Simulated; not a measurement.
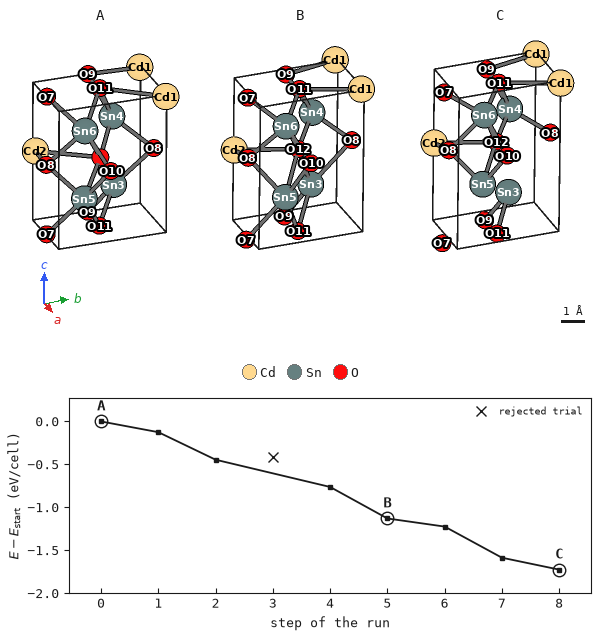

Frames of a relaxation of a crystal of CdSn$_{2}$O$_{3}$ (a generated structure, set up in P1) (coarse preliminary run), marked on the history of the run. Style: ball-and-stick. Shown: the cell of the calculation, slightly off an axis.

Method: DFT PBE, scalar-relativistic, plane waves, PAW.

Input
```yaml
crystal:
  lattice:
    - [6.1298451211, -0.0143338546, 0.0445691915]
    - [-3.0773360427, 5.3505264343, -0.0827684835]
    - [0.0450135268, -0.0705370596, 6.1436638236]
  atoms:
    - { symbol: Cd, position: [1.0019842179, -0.0080966931, -0.0110804244] }
    - { symbol: Cd, position: [1.0152855564, 0.0209623973, 0.5013563235] }
    - { symbol: Sn, position: [0.3471500937, 0.6688566708, 0.2492058142] }
    - { symbol: Sn, position: [0.3352880743, 0.653752907, 0.744719947] }
    - { symbol: Sn, position: [0.6442023186, 0.3247971482, 0.2523053683] }
    - { symbol: Sn, position: [0.6616467037, 0.3246885246, 0.7477401057] }
    - { symbol: O, position: [0.5040390387, 0.0084488929, 0.0020086614] }
    - { symbol: O, position: [0.5051261759, 0.002568062, 0.5074404907] }
    - { symbol: O, position: [0.011301237, 0.5091880716, 0.0004825537] }
    - { symbol: O, position: [-0.0184755983, 0.4873276158, 0.5043758692] }
    - { symbol: O, position: [0.4910212208, 0.5011970541, 0.0011647963] }
    - { symbol: O, position: [0.5014309613, 0.5063093488, 0.5002804945] }
basis:
  ecutwfc: 420
kpoints:
  mp_grid: { grid: [6, 6, 4] }
hamiltonian:
  xc: pbe
scf:
  occupations: { method: gaussian, width: 0.2 }
  lower_state_search: "off"
output:
  forces: true
  stress: true
  eigenvalues: true
relax:
  adjacent_minimum: "off"
  f_tol: 0.025
  max_steps: 60
  cell: { stress_tol: 0.25 }
```

Command:
```bash
dft run input.yaml --threads 1 --pin off --max-ram 2560MiB --backend cpu --events-out ev --progress --plain --runs-dir out
```

What happens along the run?

Answer. The run was cut off at its time limit before the relaxation converged, so the last structure is only a point on the way. The atom that moves furthest relative to the cell is Sn5 (0.57 Å along [1 0 2]). By element the largest moves are Sn 0.57 Å, O 0.43 Å, Cd 0.10 Å. The drawn cell changes as follows: a 6.130 → 5.829 Å (−4.9 %), b 6.173 → 5.842 Å (−5.4 %), c 6.144 → 6.716 Å (+9.3 %), α 91.5° → 89.9°, β 89.2° → 90.3°, γ 120.0° → 120.2°; the volume changes by −1.8 %. Among the contacts that change: Sn5–O11 2.368 → 3.249 Å, Sn5–O7 2.261 → 3.129 Å, Sn3–O8 2.360 → 3.171 Å, Sn3–O12 2.315 → 3.065 Å. Bonds break, among them: Sn3–O12 (2.31 → 3.06 Å), Sn3–O8 (2.36 → 3.17 Å), Sn5–O11 (2.37 → 3.25 Å), Sn5–O7 (2.26 → 3.13 Å). Bond angles that change, for instance: O7–Sn6–O11 81.6° → 97.0°, O7–Sn6–O9 81.4° → 95.6°, O9–Sn6–O11 82.3° → 96.2°. The space group stays P1 (No. 1). Over 7 accepted moves (8 points after the start) the energy falls by 1.724 eV per cell of the calculation. The largest force component goes from 0.83 to 0.82 eV/Å. Pressure: −0.74 GPa at the start and 2.34 GPa at the end. The line search rejected the trial step at point 3 of the run. From step 0 to 5: O12 moves most (0.27 Å), volume −2.6 %, energy −1.129 eV per cell of the calculation. From step 5 to 8: Sn5 moves most (0.51 Å), volume +0.8 %, energy −0.595 eV per cell of the calculation.

```tsv
step	E − E(0), meV/atom	largest force component, eV/Å	pressure, GPa	volume, Å³/atom	note
0	0.00	0.8326	-0.74	16.766	
1	-10.40	0.7770	0.68	16.376	
2	-37.11	0.9811	-0.63	16.681	
3	-34.80	1.3492	-0.02	16.794	rejected
4	-63.54	0.4995	-1.07	16.676	
5	-94.09	0.2850	-0.61	16.333	
6	-101.96	0.8977	2.33	15.922	
7	-132.14	0.8119	0.93	16.216	
8	-143.69	0.8184	2.34	16.465
```

The PBE cell relaxation behind this (12 atoms in its input) was stopped at its time limit after 9.3 min of wall time on one thread of Intel Xeon 6975P-C (Granite Rapids), with a peak memory of 1.3 GiB. The host was shared, so the time is rough. The program was a development build.
